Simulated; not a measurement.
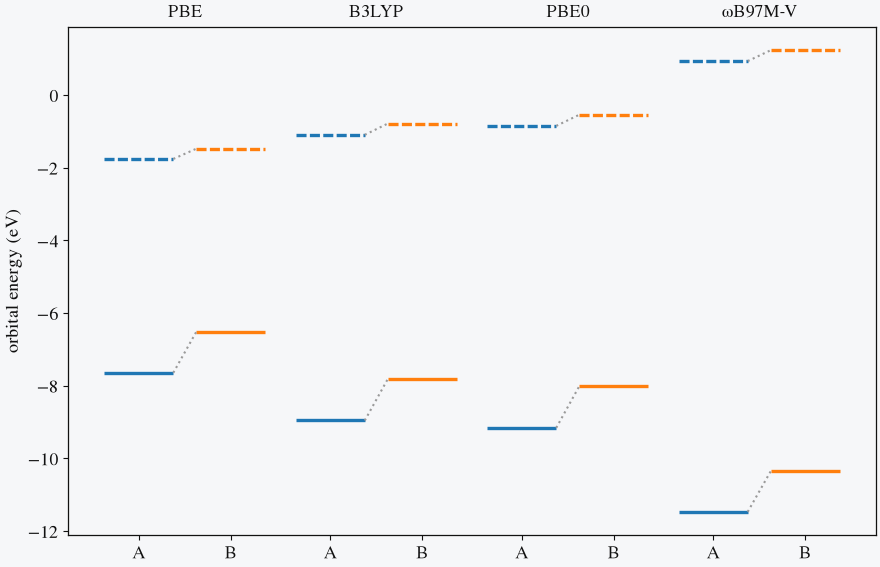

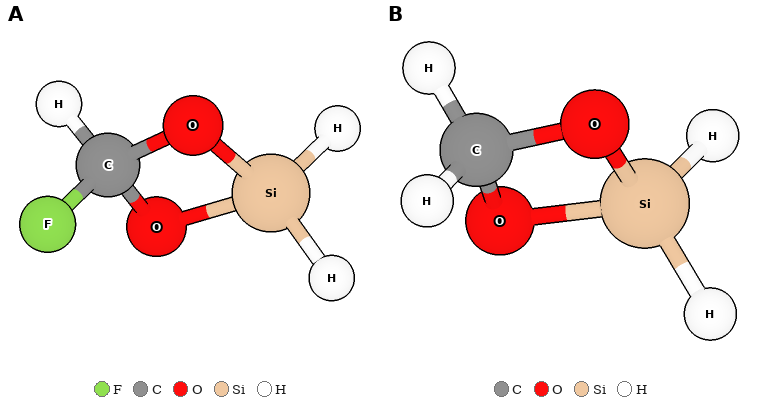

One change: A, CH₃FO₂Si (SMILES FC1O[SiH2]O1), becomes B, CH₄O₂Si (SMILES C1O[SiH2]O1). F on C is replaced by H. HOMO (solid) and LUMO (dashed) computed in def2-TZVPP at PBE0-D4/def2-TZVP geometries, both minima by their frequencies, gas phase. Empty levels above zero depend strongly on the basis.

**What does the change do to HOMO and LUMO?**

PBE: the HOMO rises by 1.13 eV, the LUMO rises by 0.28 eV, and the separation goes from 5.89 to 5.04 eV. B3LYP: the HOMO rises by 1.14 eV, the LUMO rises by 0.31 eV, and the separation goes from 7.86 to 7.03 eV. PBE0: the HOMO rises by 1.14 eV, the LUMO rises by 0.31 eV, and the separation goes from 8.31 to 7.47 eV. ωB97M-V: the HOMO rises by 1.12 eV, the LUMO rises by 0.30 eV, and the separation goes from 12.41 to 11.59 eV.

**Do the functionals agree on the effect?**

They agree on the direction for both levels; the HOMO shift lies between 1.12 and 1.14 eV and the LUMO shift between 0.28 and 0.31 eV, while the separations themselves differ by up to 6.6 eV between functionals.
